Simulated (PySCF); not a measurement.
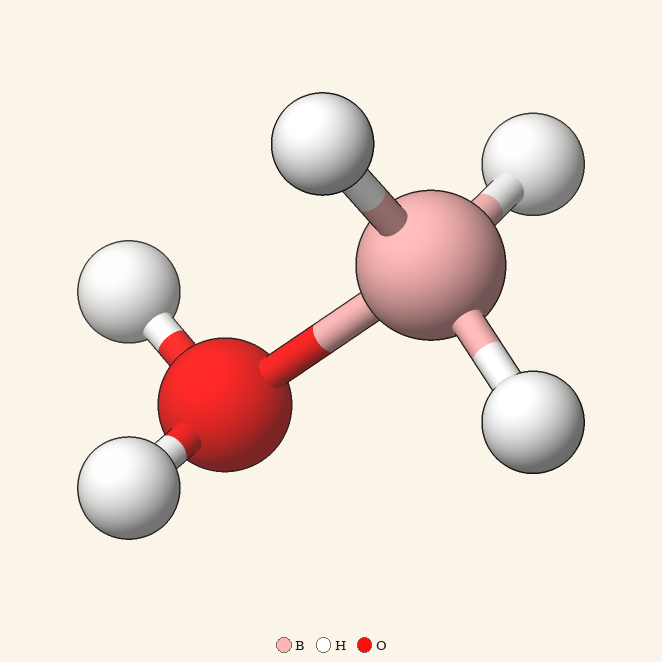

Computed geometry: PBE0-D4/def2-TZVP optimisation. No frequency run is at hand to confirm it as a minimum.

What does the picture show?

The molecule is BH5O. The point group is Cs. Coordination: 1 B tetrahedral; 1 O trigonal pyramidal.

The PBE0-D4/def2-TZVP run behind this (7 atoms in its input) took 3.6 min of wall time on 4 threads of AMD EPYC. The host was shared, so the time is rough.
